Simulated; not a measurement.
# CH3BeClGe (SMILES [Cl][Be][CH2][GeH]): what the fields show

```xyz
7

C     0.5523   -1.1965   -0.2574
Be   -0.2246    0.2225   -0.6636
Cl   -1.0147    1.8054   -1.1057
Ge    2.1833   -0.7833    0.7975
H     0.8170   -1.5881   -1.2692
H     2.9383   -0.1175   -0.4762
H    -0.1281   -1.8941    0.2740
```

Geometry: PBE-D3(BJ)/def2-SVP.

Level of theory: isolated molecule in a Gaussian basis; Kohn-Sham density functional theory, functional PBE0.

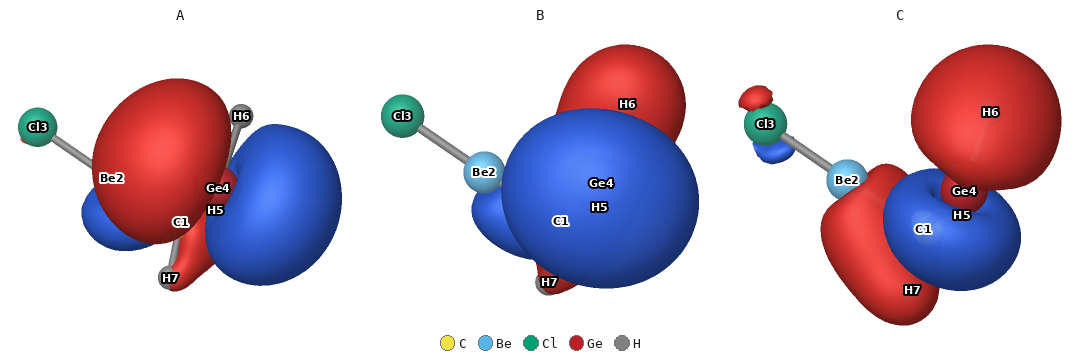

Figure 1. Three frontier orbitals at ±0.08 Å⁻³ᐟ² (blue and red are the two phases), in no order.

Which picture is the HOMO−1, the HOMO and the LUMO?

Answer. C is the HOMO−1 (−8.48 eV). Its weight (Hirshfeld) is mainly on Ge4 (about 35 %), C1 (about 30 %), H6 (about 25 %) and Be2 (about 5 %). B is the HOMO (−6.59 eV). Its weight (Hirshfeld) is mainly on Ge4 (about 65 %), C1 (about 15 %) and H6 (about 10 %). A is the LUMO (−2.63 eV). By Hirshfeld shares it lies mainly on Ge4 (about 75 %), C1 (about 10 %) and Be2 (about 10 %).

What is the HOMO–LUMO gap?

Answer. 3.96 eV between the orbital energies.

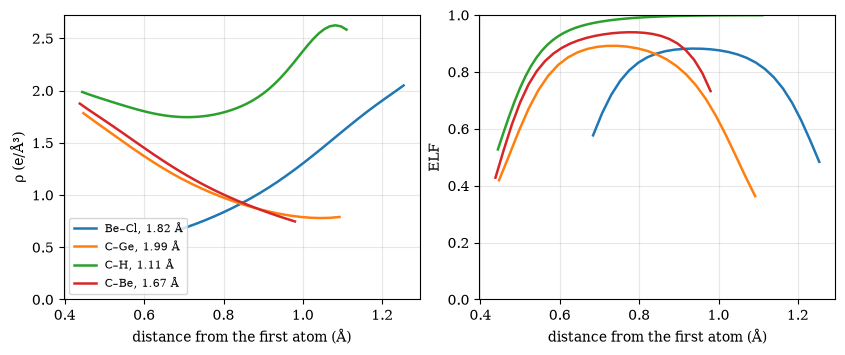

Figure 2. Total electron density and ELF along straight lines between neighbouring atoms. The curves leave out the atomic cores.

What can be read from the curves?

Answer. Be–Cl (1.82 Å): the density is about 1.1 e/Å³ at the midpoint; the ELF peaks at about 0.90 in the valence shell of Cl, 0.9 Å from its nucleus, and is about 0.90 at the midpoint.
C–Ge (1.99 Å): the density is about 0.79 e/Å³ at the midpoint; the ELF peaks at about 0.90 in the valence shell of C, 0.7 Å from its nucleus, and is about 0.65 at the midpoint.
C–H (1.11 Å): ρ is about 1.8 e/Å³ halfway; the ELF climbs to about 1 towards the hydrogen, as it does in any bond to H (an ordinary covalent bond to hydrogen).
C–Be (1.67 Å): the density is about 0.95 e/Å³ at the midpoint; the ELF peaks at about 0.95 between the atoms: a polar covalent bond.

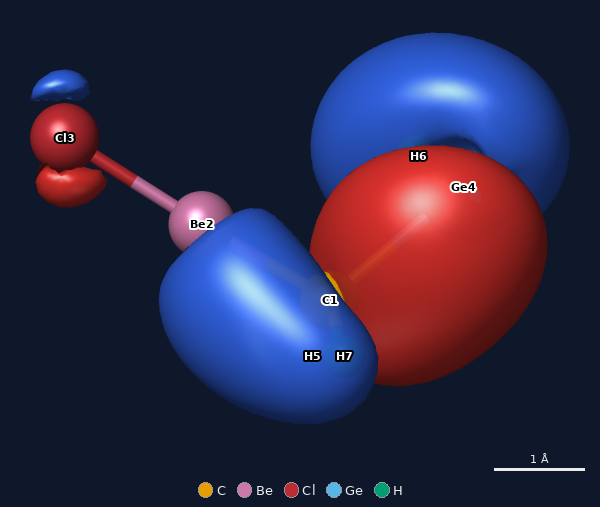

Figure 3. The HOMO−1 at ±0.08 Å⁻³ᐟ² (red and blue are the two phases), seen at a tilt.

What is the character of this orbital?

Answer. It lies mainly on Ge4 (about 35 %), C1 (about 30 %), H6 (about 25 %) and Be2 (about 5 %). Its energy is −8.48 eV.

The run behind this (7 atoms in its input) needed 6 s of wall time on 2 threads of Arm Neoverse V2. The command was `dft run input.yaml --threads 2 --pin off --max-ram 4350MiB --events-out events.jsonl --progress --plain --runs-dir runs`. The host was shared, and the program was a development build.
